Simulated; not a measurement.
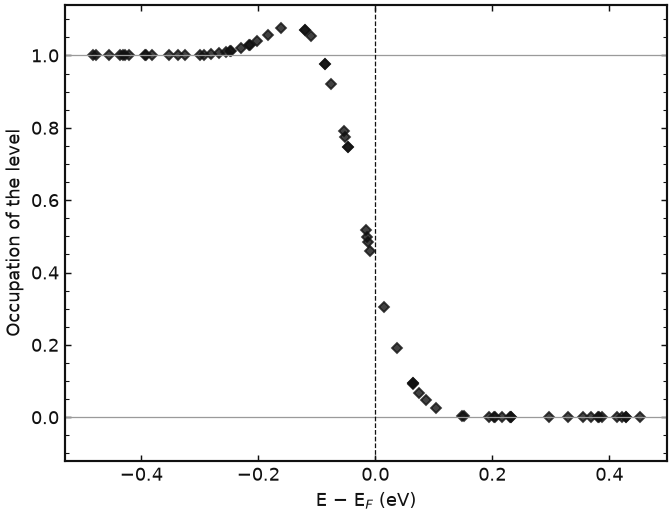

Occupations of the one-electron levels of the k mesh against their energy, from a run on BeB$_{2}$, space group P6/mmm (No. 191), 3 atoms in the cell, with the program.

Name the smearing function and its width.

cold (Marzari-Vanderbilt) smearing with a width of 0.1 eV. The occupations overshoot 1 below the Fermi level (up to 1.08) but never turn negative, and they are not symmetric about it.

Cost: the run behind this (3 atoms in its input) took 5 s of wall time on one thread of AMD EPYC 7R43 (Zen 3). The host was shared, and the program was a development build.
